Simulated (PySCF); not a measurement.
# C5H6F2: core binding energies at several levels of theory, part 3 of 4

PySCF 2.14.0. Atoms count from 0.

**7. Core-electron binding energies: HF, X2C**

The job: settings as JSON, then the geometry in Å.

```
{"job": {"kind": "xps", "xc": "HF"}, "charge": 0, "multiplicity": 1}
C     -2.319391     0.078338     0.000737
C     -1.165437    -0.507750    -0.309672
C      0.016595     0.222398    -0.867767
F      0.484825    -0.429204    -1.982956
C      1.131184     0.319648     0.138525
C      2.340804    -0.212748     0.029433
F      0.759488     1.030204     1.204922
H     -3.148307    -0.482970     0.438607
H     -2.476149     1.148927    -0.164757
H     -1.005932    -1.578036    -0.135513
H     -0.279443     1.248538    -1.154996
H      3.081182    -0.080452     0.819486
H      2.591759    -0.779260    -0.866033
```

Method: delta-SCF UKS HF, pcX-2 on the ionised atom, pcseg-1 elsewhere, spin-free X2C.

The log of the run:

```text
ground state, core basis on atom 0 (C), 159 functions
  cycle   1  E = -391.65944039  |g| = 7.47e-01
  cycle   2  E = -391.76508291  |g| = 4.43e-01
  cycle   3  E = -391.80253583  |g| = 7.92e-02
  cycle   4  E = -391.80462520  |g| = 1.91e-02
  cycle   5  E = -391.80473757  |g| = 4.64e-03
  cycle   6  E = -391.80474861  |g| = 2.06e-03
  cycle   7  E = -391.80475068  |g| = 7.12e-04
  cycle   8  E = -391.80475097  |g| = 1.91e-04
  E(ground) = -391.80475097 Eh
hole in C 1s of atom 0
  cycle   1  E = -380.54884582  |g| = 1.49e+00
  cycle   2  E = -380.87982543  |g| = 8.45e-01
  cycle   3  E = -381.11217258  |g| = 1.23e-01
  cycle   4  E = -381.12003390  |g| = 3.91e-02
  cycle   5  E = -381.12137841  |g| = 2.26e-02
  cycle   6  E = -381.12272134  |g| = 1.56e-02
  cycle   7  E = -381.12349561  |g| = 1.22e-02
  cycle   8  E = -381.12428377  |g| = 9.19e-03
  cycle   9  E = -381.12501036  |g| = 3.99e-03
  cycle  10  E = -381.12511407  |g| = 1.46e-03
  cycle  11  E = -381.12512059  |g| = 5.93e-04
  cycle  12  E = -381.12512140  |g| = 2.86e-04
  E(ion) = -381.12512140 Eh   <S^2> = 0.9257   hole on atom = 1.000   binding energy = 290.608 eV
ground state, core basis on atom 1 (C), 159 functions
  cycle   1  E = -391.80750268  |g| = 2.80e-02
  cycle   2  E = -391.80759640  |g| = 6.14e-03
  cycle   3  E = -391.80760439  |g| = 3.61e-03
  cycle   4  E = -391.80760742  |g| = 4.39e-04
  E(ground) = -391.80760742 Eh
hole in C 1s of atom 1
  cycle   1  E = -380.54951278  |g| = 1.50e+00
  cycle   2  E = -380.85543715  |g| = 8.82e-01
  cycle   3  E = -381.11089243  |g| = 1.33e-01
  cycle   4  E = -381.11950829  |g| = 3.95e-02
  cycle   5  E = -381.12079277  |g| = 2.27e-02
  cycle   6  E = -381.12205056  |g| = 1.70e-02
  cycle   7  E = -381.12306302  |g| = 1.34e-02
  cycle   8  E = -381.12416164  |g| = 1.03e-02
  cycle   9  E = -381.12507662  |g| = 4.90e-03
  cycle  10  E = -381.12525989  |g| = 1.80e-03
  cycle  11  E = -381.12527066  |g| = 1.00e-03
  cycle  12  E = -381.12527437  |g| = 8.28e-04
  cycle  13  E = -381.12527676  |g| = 7.88e-04
  cycle  14  E = -381.12527996  |g| = 7.66e-04
  cycle  15  E = -381.12528586  |g| = 7.39e-04
  cycle  16  E = -381.12530142  |g| = 6.45e-04
  cycle  17  E = -381.12533239  |g| = 3.31e-04
  cycle  18  E = -381.12533489  |g| = 1.49e-04
  E(ion) = -381.12533489 Eh   <S^2> = 0.9783   hole on atom = 1.000   binding energy = 290.679 eV
ground state, core basis on atom 2 (C), 159 functions
  cycle   1  E = -391.81073027  |g| = 3.42e-02
  cycle   2  E = -391.81088974  |g| = 7.14e-03
  cycle   3  E = -391.81090107  |g| = 3.29e-03
  cycle   4  E = -391.81090364  |g| = 7.49e-04
  cycle   5  E = -391.81090386  |g| = 2.73e-04
  E(ground) = -391.81090386 Eh
hole in C 1s of atom 2
  cycle   1  E = -380.46180097  |g| = 1.49e+00
  cycle   2  E = -380.76708420  |g| = 8.55e-01
  cycle   3  E = -380.99930003  |g| = 1.67e-01
  cycle   4  E = -381.00991454  |g| = 4.96e-02
  cycle   5  E = -381.01114298  |g| = 1.92e-02
  cycle   6  E = -381.01174767  |g| = 1.23e-02
  cycle   7  E = -381.01215252  |g| = 6.86e-03
  cycle   8  E = -381.01231256  |g| = 4.00e-03
  cycle   9  E = -381.01237940  |g| = 3.15e-03
  cycle  10  E = -381.01242502  |g| = 2.84e-03
  cycle  11  E = -381.01247645  |g| = 2.68e-03
  cycle  12  E = -381.01253272  |g| = 2.58e-03
  cycle  13  E = -381.01263791  |g| = 2.40e-03
  cycle  14  E = -381.01293295  |g| = 1.59e-03
  cycle  15  E = -381.01299065  |g| = 8.54e-04
  cycle  16  E = -381.01300010  |g| = 5.35e-04
  cycle  17  E = -381.01300321  |g| = 4.17e-04
  E(ion) = -381.01300321 Eh   <S^2> = 0.9023   hole on atom = 1.000   binding energy = 293.826 eV
ground state, core basis on atom 3 (F), 159 functions
  cycle   1  E = -391.85783981  |g| = 3.95e-02
  cycle   2  E = -391.85793404  |g| = 1.01e-02
  cycle   3  E = -391.85794685  |g| = 5.30e-03
  cycle   4  E = -391.85795119  |g| = 6.50e-04
  cycle   5  E = -391.85795141  |g| = 2.11e-04
  E(ground) = -391.85795141 Eh
hole in F 1s of atom 3
  cycle   1  E = -365.53633881  |g| = 2.56e+00
  cycle   2  E = -366.20455438  |g| = 1.17e+00
  cycle   3  E = -366.43169845  |g| = 8.62e-02
  cycle   4  E = -366.43385204  |g| = 2.11e-02
  cycle   5  E = -366.43412999  |g| = 1.12e-02
  cycle   6  E = -366.43421980  |g| = 3.53e-03
  cycle   7  E = -366.43423157  |g| = 1.26e-03
  cycle   8  E = -366.43423398  |g| = 7.58e-04
  cycle   9  E = -366.43423579  |g| = 6.34e-04
  cycle  10  E = -366.43423729  |g| = 6.03e-04
  cycle  11  E = -366.43423974  |g| = 5.71e-04
  cycle  12  E = -366.43424725  |g| = 4.77e-04
  E(ion) = -366.43424725 Eh   <S^2> = 0.7626   hole on atom = 1.000   binding energy = 691.814 eV
ground state, core basis on atom 4 (C), 159 functions
  cycle   1  E = -391.81258524  |g| = 6.18e-02
  cycle   2  E = -391.81301696  |g| = 3.41e-02
  cycle   3  E = -391.81320001  |g| = 4.65e-03
  cycle   4  E = -391.81320632  |g| = 1.03e-03
  cycle   5  E = -391.81320681  |g| = 4.76e-04
  E(ground) = -391.81320681 Eh
hole in C 1s of atom 4
  cycle   1  E = -380.47314741  |g| = 1.50e+00
  cycle   2  E = -380.74525959  |g| = 9.50e-01
  cycle   3  E = -381.02897076  |g| = 1.58e-01
  cycle   4  E = -381.04037806  |g| = 4.84e-02
  cycle   5  E = -381.04218021  |g| = 2.70e-02
  cycle   6  E = -381.04378595  |g| = 2.06e-02
  cycle   7  E = -381.04533230  |g| = 1.71e-02
  cycle   8  E = -381.04726625  |g| = 1.36e-02
  cycle   9  E = -381.04896825  |g| = 6.42e-03
  cycle  10  E = -381.04919689  |g| = 2.67e-03
  cycle  11  E = -381.04921654  |g| = 1.36e-03
  cycle  12  E = -381.04922179  |g| = 8.52e-04
  cycle  13  E = -381.04922425  |g| = 6.89e-04
  cycle  14  E = -381.04922677  |g| = 6.31e-04
  cycle  15  E = -381.04922955  |g| = 6.04e-04
  cycle  16  E = -381.04923169  |g| = 5.74e-04
  cycle  17  E = -381.04923849  |g| = 5.08e-04
  cycle  18  E = -381.04924968  |g| = 3.64e-04
  E(ion) = -381.04924968 Eh   <S^2> = 1.0539   hole on atom = 1.000   binding energy = 292.902 eV
ground state, core basis on atom 5 (C), 159 functions
  cycle   1  E = -391.80584462  |g| = 2.72e-02
  cycle   2  E = -391.80592647  |g| = 7.78e-03
  cycle   3  E = -391.80593893  |g| = 3.65e-03
  cycle   4  E = -391.80594203  |g| = 5.78e-04
  cycle   5  E = -391.80594218  |g| = 2.73e-04
  E(ground) = -391.80594218 Eh
hole in C 1s of atom 5
  cycle   1  E = -380.56441493  |g| = 1.49e+00
  cycle   2  E = -380.90796015  |g| = 8.20e-01
  cycle   3  E = -381.12472405  |g| = 1.20e-01
  cycle   4  E = -381.13174105  |g| = 3.78e-02
  cycle   5  E = -381.13287102  |g| = 2.09e-02
  cycle   6  E = -381.13388254  |g| = 1.30e-02
  cycle   7  E = -381.13435245  |g| = 9.04e-03
  cycle   8  E = -381.13473813  |g| = 6.02e-03
  cycle   9  E = -381.13497249  |g| = 2.26e-03
  cycle  10  E = -381.13499913  |g| = 9.44e-04
  cycle  11  E = -381.13500187  |g| = 4.04e-04
  E(ion) = -381.13500187 Eh   <S^2> = 0.8491   hole on atom = 1.000   binding energy = 290.371 eV
ground state, core basis on atom 6 (F), 159 functions
  cycle   1  E = -391.85915369  |g| = 4.23e-02
  cycle   2  E = -391.85930217  |g| = 9.99e-03
  cycle   3  E = -391.85931849  |g| = 5.17e-03
  cycle   4  E = -391.85932359  |g| = 6.04e-04
  cycle   5  E = -391.85932375  |g| = 2.25e-04
  E(ground) = -391.85932375 Eh
hole in F 1s of atom 6
  cycle   1  E = -365.51687266  |g| = 2.56e+00
  cycle   2  E = -366.18103392  |g| = 1.17e+00
  cycle   3  E = -366.41038661  |g| = 9.00e-02
  cycle   4  E = -366.41284781  |g| = 2.71e-02
  cycle   5  E = -366.41319559  |g| = 1.19e-02
  cycle   6  E = -366.41332057  |g| = 4.59e-03
  cycle   7  E = -366.41333835  |g| = 1.56e-03
  cycle   8  E = -366.41334235  |g| = 9.94e-04
  cycle   9  E = -366.41334523  |g| = 8.93e-04
  cycle  10  E = -366.41334817  |g| = 8.60e-04
  cycle  11  E = -366.41335417  |g| = 8.19e-04
  cycle  12  E = -366.41337430  |g| = 6.75e-04
  cycle  13  E = -366.41340104  |g| = 3.94e-04
  cycle  14  E = -366.41340591  |g| = 2.20e-04
  E(ion) = -366.41340591 Eh   <S^2> = 0.7727   hole on atom = 1.000   binding energy = 692.419 eV
```

Run time: 52 s. Hardware: 1 thread of Arm Neoverse V1, shared host; peak memory 0.63 GiB.

Binding energies by hole, beside the orbital energy of the ground state; the difference holds orbital relaxation and, for a density functional, its self-interaction error:

```
     hole  stands for                                  environment          ΔSCF (eV)  −ε (eV)   ⟨S²⟩
C1s on C0          C0                         terminal =CH2 carbon  290.61 (doubtful)    306.3  0.926
C1s on C1          C1                                    alkene CH  290.68 (doubtful)    306.3  0.978
C1s on C2          C2                   allylic sp3 CH bonded to F  293.83 (doubtful)    308.8  0.902
F1s on F3          F3                    fluorine on an sp3 carbon             691.81    716.2  0.763
C1s on C4          C4  fully substituted alkene carbon bonded to F  292.90 (doubtful)    308.6  1.054
C1s on C5          C5                         terminal =CH2 carbon             290.37    305.9  0.849
F1s on F6          F6                             vinylic fluorine             692.42    716.8  0.773
```

Doubtful: the ion did not converge, its hole moved, or its ⟨S²⟩ is well above 0.75. Rows just under that mark are hardly safer.

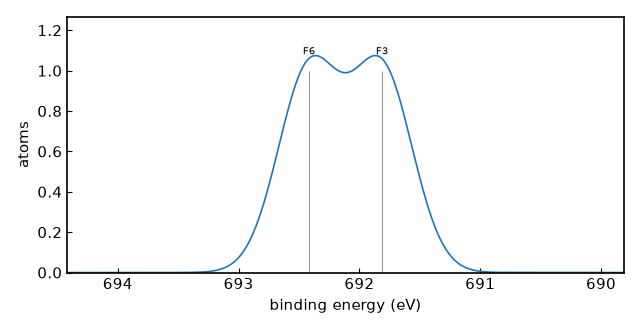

The F1s photoelectron lines, weighted by the number of atoms. Lines are broadened to a width of 0.60 eV (Gaussian).

**8. Core-electron binding energies: SCAN, X2C**

Settings changed since step 7:

```diff
@@ -1,2 +1,2 @@
-{"job": {"kind": "xps", "xc": "HF"}, "charge": 0, "multiplicity": 1}
+{"job": {"kind": "xps", "basis": "pcX-1"}, "charge": 0, "multiplicity": 1}
 C     -2.319391     0.078338     0.000737
```

Level: delta-SCF UKS SCAN, pcX-1 on the ionised atom, pcseg-1 elsewhere, spin-free X2C.

The log of the run:

```text
ground state, core basis on atom 0 (C), 138 functions
  cycle   1  E = -393.70493585  |g| = 6.46e-01
  cycle   2  E = -393.57072852  |g| = 1.03e+00
  cycle   3  E = -393.77852623  |g| = 1.94e-01
  cycle   4  E = -393.78805787  |g| = 5.39e-02
  cycle   5  E = -393.78856131  |g| = 2.93e-02
  cycle   6  E = -393.78875779  |g| = 4.07e-03
  cycle   7  E = -393.78876013  |g| = 2.28e-03
  cycle   8  E = -393.78876069  |g| = 9.35e-04
  cycle   9  E = -393.78876067  |g| = 3.12e-04
  E(ground) = -393.79183516 Eh
hole in C 1s of atom 0
  cycle   1  E = -382.52820016  |g| = 1.50e+00
  cycle   2  E = -380.76481488  |g| = 2.05e+00
  cycle   3  E = -382.77674010  |g| = 7.47e-01
  cycle   4  E = -383.03185774  |g| = 3.71e-01
  cycle   5  E = -383.07450516  |g| = 2.25e-01
  cycle   6  E = -383.09630207  |g| = 8.99e-02
  cycle   7  E = -383.10013675  |g| = 2.54e-02
  cycle   8  E = -383.10046417  |g| = 6.52e-03
  cycle   9  E = -383.10049978  |g| = 4.37e-03
  cycle  10  E = -383.10051537  |g| = 2.66e-03
  cycle  11  E = -383.10052080  |g| = 1.21e-03
  cycle  12  E = -383.10052366  |g| = 7.45e-04
  cycle  13  E = -383.10052426  |g| = 4.37e-04
  E(ion) = -383.10355324 Eh   <S^2> = 0.7896   hole on atom = 1.000   binding energy = 290.843 eV
ground state, core basis on atom 1 (C), 138 functions
  cycle   1  E = -393.78845550  |g| = 6.04e-02
  cycle   2  E = -393.78505593  |g| = 1.27e-01
  cycle   3  E = -393.78932556  |g| = 8.79e-03
  cycle   4  E = -393.78933580  |g| = 6.34e-03
  cycle   5  E = -393.78934415  |g| = 2.22e-03
  cycle   6  E = -393.78934661  |g| = 6.25e-04
  cycle   7  E = -393.78934824  |g| = 2.22e-04
  E(ground) = -393.79245775 Eh
hole in C 1s of atom 1
  cycle   1  E = -382.52314363  |g| = 1.51e+00
  cycle   2  E = -380.45269514  |g| = 2.19e+00
  cycle   3  E = -382.74176634  |g| = 7.68e-01
  cycle   4  E = -383.03182274  |g| = 3.68e-01
  cycle   5  E = -383.07578919  |g| = 1.85e-01
  cycle   6  E = -383.09250787  |g| = 5.51e-02
  cycle   7  E = -383.09361437  |g| = 2.26e-02
  cycle   8  E = -383.09385232  |g| = 8.34e-03
  cycle   9  E = -383.09391248  |g| = 5.54e-03
  cycle  10  E = -383.09394639  |g| = 3.34e-03
  cycle  11  E = -383.09396259  |g| = 1.64e-03
  cycle  12  E = -383.09396995  |g| = 1.07e-03
  cycle  13  E = -383.09397301  |g| = 6.44e-04
  cycle  14  E = -383.09397525  |g| = 5.43e-04
  cycle  15  E = -383.09397543  |g| = 4.34e-04
  E(ion) = -383.09689458 Eh   <S^2> = 0.8001   hole on atom = 1.000   binding energy = 291.041 eV
ground state, core basis on atom 2 (C), 138 functions
  cycle   1  E = -393.78798387  |g| = 4.77e-02
  cycle   2  E = -393.78705722  |g| = 7.56e-02
  cycle   3  E = -393.78842836  |g| = 1.46e-02
  cycle   4  E = -393.78847732  |g| = 5.43e-03
  cycle   5  E = -393.78848523  |g| = 2.17e-03
  cycle   6  E = -393.78848734  |g| = 4.44e-04
  E(ground) = -393.79059252 Eh
hole in C 1s of atom 2
  cycle   1  E = -382.44158775  |g| = 1.51e+00
  cycle   2  E = -379.59092887  |g| = 2.68e+00
  cycle   3  E = -382.64764423  |g| = 9.24e-01
  cycle   4  E = -382.91912070  |g| = 4.64e-01
  cycle   5  E = -382.98617254  |g| = 1.54e-01
  cycle   6  E = -382.99336184  |g| = 7.70e-02
  cycle   7  E = -382.99635355  |g| = 2.49e-02
  cycle   8  E = -382.99666610  |g| = 6.57e-03
  cycle   9  E = -382.99669060  |g| = 5.17e-03
  cycle  10  E = -382.99671154  |g| = 2.44e-03
  cycle  11  E = -382.99672327  |g| = 1.88e-03
  cycle  12  E = -382.99673305  |g| = 1.48e-03
  cycle  13  E = -382.99674280  |g| = 1.29e-03
  cycle  14  E = -382.99675396  |g| = 1.07e-03
  cycle  15  E = -382.99676428  |g| = 7.65e-04
  cycle  16  E = -382.99676641  |g| = 4.50e-04
  E(ion) = -382.99959699 Eh   <S^2> = 0.7779   hole on atom = 1.000   binding energy = 293.638 eV
ground state, core basis on atom 3 (F), 138 functions
  cycle   1  E = -393.78564340  |g| = 4.40e-02
  cycle   2  E = -393.78538707  |g| = 4.70e-02
  cycle   3  E = -393.78583417  |g| = 1.80e-02
  cycle   4  E = -393.78588467  |g| = 9.30e-03
  cycle   5  E = -393.78590802  |g| = 1.91e-03
  cycle   6  E = -393.78590570  |g| = 3.33e-04
  E(ground) = -393.79063511 Eh
hole in F 1s of atom 3
  cycle   1  E = -367.44023563  |g| = 2.57e+00
  cycle   2  E = -366.80161817  |g| = 2.34e+00
  cycle   3  E = -368.00856816  |g| = 7.76e-01
  cycle   4  E = -368.20435839  |g| = 4.65e-01
  cycle   5  E = -368.30264647  |g| = 1.78e-01
  cycle   6  E = -368.31827581  |g| = 5.68e-02
  cycle   7  E = -368.31967191  |g| = 2.21e-02
  cycle   8  E = -368.31986808  |g| = 6.30e-03
  cycle   9  E = -368.31988699  |g| = 2.07e-03
  cycle  10  E = -368.31988895  |g| = 9.55e-04
  cycle  11  E = -368.31988949  |g| = 3.09e-04
  E(ion) = -368.33027440 Eh   <S^2> = 0.7568   hole on atom = 1.000   binding energy = 692.812 eV
ground state, core basis on atom 4 (C), 138 functions
  cycle   1  E = -393.78881746  |g| = 4.06e-02
  cycle   2  E = -393.78823336  |g| = 6.45e-02
  cycle   3  E = -393.78906824  |g| = 8.78e-03
  cycle   4  E = -393.78907555  |g| = 7.69e-03
  cycle   5  E = -393.78908845  |g| = 1.19e-03
  cycle   6  E = -393.78909082  |g| = 2.50e-04
  E(ground) = -393.79229723 Eh
hole in C 1s of atom 4
  cycle   1  E = -382.45036737  |g| = 1.51e+00
  cycle   2  E = -379.14517643  |g| = 2.75e+00
  cycle   3  E = -382.52934660  |g| = 1.07e+00
  cycle   4  E = -382.91250549  |g| = 5.11e-01
  cycle   5  E = -382.99998640  |g| = 1.82e-01
  cycle   6  E = -383.01219736  |g| = 8.55e-02
  cycle   7  E = -383.01600523  |g| = 2.49e-02
  cycle   8  E = -383.01637881  |g| = 9.87e-03
  cycle   9  E = -383.01649038  |g| = 7.73e-03
  cycle  10  E = -383.01658321  |g| = 5.54e-03
  cycle  11  E = -383.01665294  |g| = 2.94e-03
  cycle  12  E = -383.01667279  |g| = 1.72e-03
  cycle  13  E = -383.01667586  |g| = 8.34e-04
  cycle  14  E = -383.01667725  |g| = 5.68e-04
  cycle  15  E = -383.01667642  |g| = 1.27e-04
  E(ion) = -383.01953108 Eh   <S^2> = 0.8321   hole on atom = 1.000   binding energy = 293.142 eV
ground state, core basis on atom 5 (C), 138 functions
  cycle   1  E = -393.78848977  |g| = 5.33e-02
  cycle   2  E = -393.78610323  |g| = 1.08e-01
  cycle   3  E = -393.78911860  |g| = 1.11e-02
  cycle   4  E = -393.78913903  |g| = 6.63e-03
  cycle   5  E = -393.78914797  |g| = 1.49e-03
  cycle   6  E = -393.78914780  |g| = 6.00e-04
  cycle   7  E = -393.78914802  |g| = 1.92e-04
  E(ground) = -393.79232876 Eh
hole in C 1s of atom 5
  cycle   1  E = -382.54547271  |g| = 1.50e+00
  cycle   2  E = -380.86314641  |g| = 2.04e+00
  cycle   3  E = -382.81705468  |g| = 7.27e-01
  cycle   4  E = -383.06370389  |g| = 3.29e-01
  cycle   5  E = -383.09769044  |g| = 1.87e-01
  cycle   6  E = -383.11129716  |g| = 7.88e-02
  cycle   7  E = -383.11425079  |g| = 1.91e-02
  cycle   8  E = -383.11444194  |g| = 7.11e-03
  cycle   9  E = -383.11447534  |g| = 4.46e-03
  cycle  10  E = -383.11448674  |g| = 1.94e-03
  cycle  11  E = -383.11449271  |g| = 8.79e-04
  cycle  12  E = -383.11449329  |g| = 7.96e-04
  cycle  13  E = -383.11449391  |g| = 2.43e-04
  E(ion) = -383.11736951 Eh   <S^2> = 0.7802   hole on atom = 1.000   binding energy = 290.480 eV
ground state, core basis on atom 6 (F), 138 functions
  cycle   1  E = -393.78556242  |g| = 4.42e-02
  cycle   2  E = -393.78478257  |g| = 6.13e-02
  cycle   3  E = -393.78574603  |g| = 2.07e-02
  cycle   4  E = -393.78584049  |g| = 7.27e-03
  cycle   5  E = -393.78585142  |g| = 1.99e-03
  cycle   6  E = -393.78585322  |g| = 3.38e-04
  E(ground) = -393.79074909 Eh
hole in F 1s of atom 6
  cycle   1  E = -367.41659115  |g| = 2.57e+00
  cycle   2  E = -366.66127397  |g| = 2.39e+00
  cycle   3  E = -367.87943625  |g| = 8.84e-01
  cycle   4  E = -368.14942463  |g| = 5.46e-01
  cycle   5  E = -368.28370482  |g| = 1.57e-01
  cycle   6  E = -368.29567770  |g| = 6.06e-02
  cycle   7  E = -368.29722025  |g| = 2.45e-02
  cycle   8  E = -368.29753585  |g| = 7.09e-03
  cycle   9  E = -368.29756326  |g| = 2.37e-03
  cycle  10  E = -368.29756641  |g| = 1.08e-03
  cycle  11  E = -368.29756785  |g| = 7.00e-04
  cycle  12  E = -368.29756922  |g| = 5.31e-04
  cycle  13  E = -368.29757018  |g| = 3.89e-04
  E(ion) = -368.30783850 Eh   <S^2> = 0.7572   hole on atom = 1.000   binding energy = 693.425 eV
```

Run time: 55 s. Hardware: 1 thread of Arm Neoverse V1, shared host; peak memory 0.63 GiB.

The holes in one table. −ε is the ground-state orbital energy:

```
     hole  stands for                                  environment  ΔSCF (eV)  −ε (eV)   ⟨S²⟩
C1s on C0          C0                         terminal =CH2 carbon     290.84    274.0  0.790
C1s on C1          C1                                    alkene CH     291.04    274.2  0.800
C1s on C2          C2                   allylic sp3 CH bonded to F     293.64    276.4  0.778
F1s on F3          F3                    fluorine on an sp3 carbon     692.81    666.4  0.757
C1s on C4          C4  fully substituted alkene carbon bonded to F     293.14    276.2  0.832
C1s on C5          C5                         terminal =CH2 carbon     290.48    273.6  0.780
F1s on F6          F6                             vinylic fluorine     693.43    667.0  0.757
```

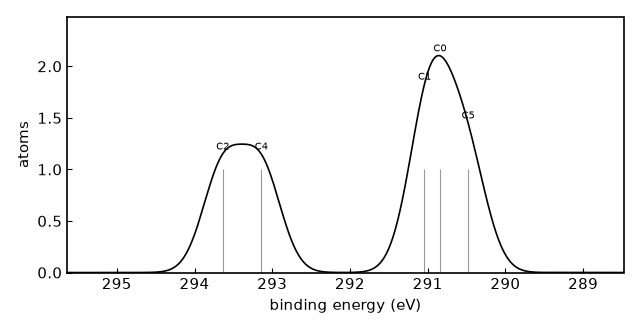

The C1s photoelectron lines, weighted by the number of atoms. Lines are broadened to a width of 0.60 eV (Gaussian).

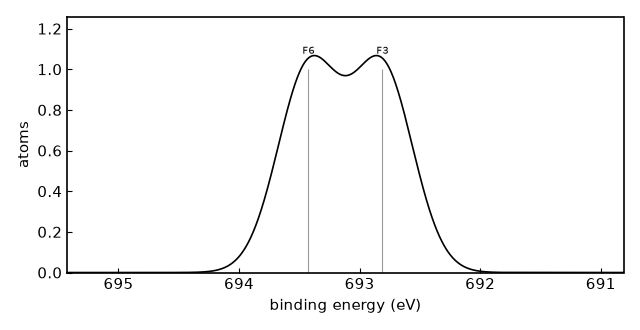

The F1s photoelectron lines, weighted by the number of atoms. Lines are broadened to a width of 0.60 eV (Gaussian).

(Continued in part 4 of 4.)
